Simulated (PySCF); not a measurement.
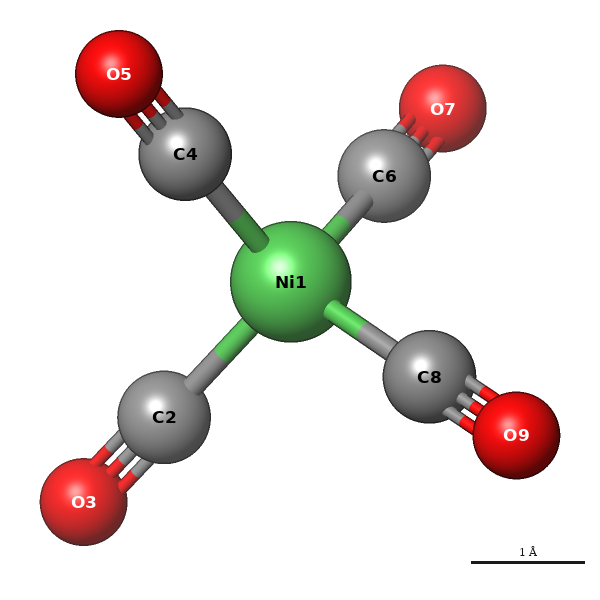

Numbered structure. Charge 0, singlet. The computed structure is the end point of a PBE0-D3(BJ)/def2-SVP optimisation. No frequency run is at hand to confirm it as a minimum.

Give the bond lengths.

```json
{"bond": "Ni1–C2", "length (Å)": "1.811"}
{"bond": "Ni1–C4", "length (Å)": "1.809"}
{"bond": "Ni1–C6", "length (Å)": "1.811"}
{"bond": "Ni1–C8", "length (Å)": "1.811"}
{"bond": "C2–O3", "length (Å)": "1.138"}
{"bond": "C4–O5", "length (Å)": "1.138"}
{"bond": "C6–O7", "length (Å)": "1.138"}
{"bond": "C8–O9", "length (Å)": "1.138"}
```

The PBE0-D3(BJ)/def2-SVP geometry optimisation behind this (9 atoms in its input) needed 63 s of wall time on one thread (processor not recorded).
